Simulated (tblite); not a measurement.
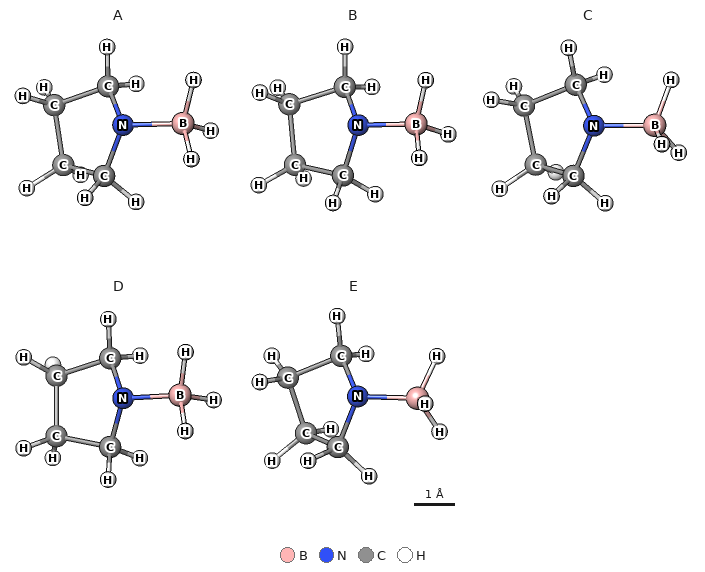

5 geometries from one relaxation of C4H11BN (charge −1), in shuffled order. A ball-and-stick model, seen at a tilt.

All numbers below come from GFN2-xTB geometry optimisation, gas phase (tblite). 

### Put them in the order of the run, from the start to the converged end.

E, C, A, B, D. They are steps 0, 36, 54, 86, 117, at +11.1 kcal/mol, +2.47 kcal/mol, +1.24 kcal/mol, +0.50 kcal/mol relative to the last. The energy falls by 11.1 kcal/mol in 117 geometry steps. The atom that moves furthest after the best rigid fit is an H atom (1.33 Å). Largest moves by element: H 1.33 Å, C 0.50 Å, B 0.27 Å, N 0.08 Å. Some distances before and after: B–H 1.178 → 1.242 Å, C–H 1.123 → 1.094 Å, B–N 1.530 → 1.555 Å, C–N 1.455 → 1.432 Å. Bond angles that change, for instance: H–C–H 114.4° → 108.1°, H–C–H 113.5° → 107.3°, C–C–H 106.7° → 112.8°. Among other motions, torsion angles change about C–C by about 60°, C–C by about 50°, C–N by about 45°.

Time and hardware: the GFN2-xTB geometry optimisation behind this (17 atoms in its input) took 0.49 s on one thread of Intel Xeon Platinum 8488C, with a peak memory of 0.18 GiB. The host was shared with other jobs, which can slow a run.
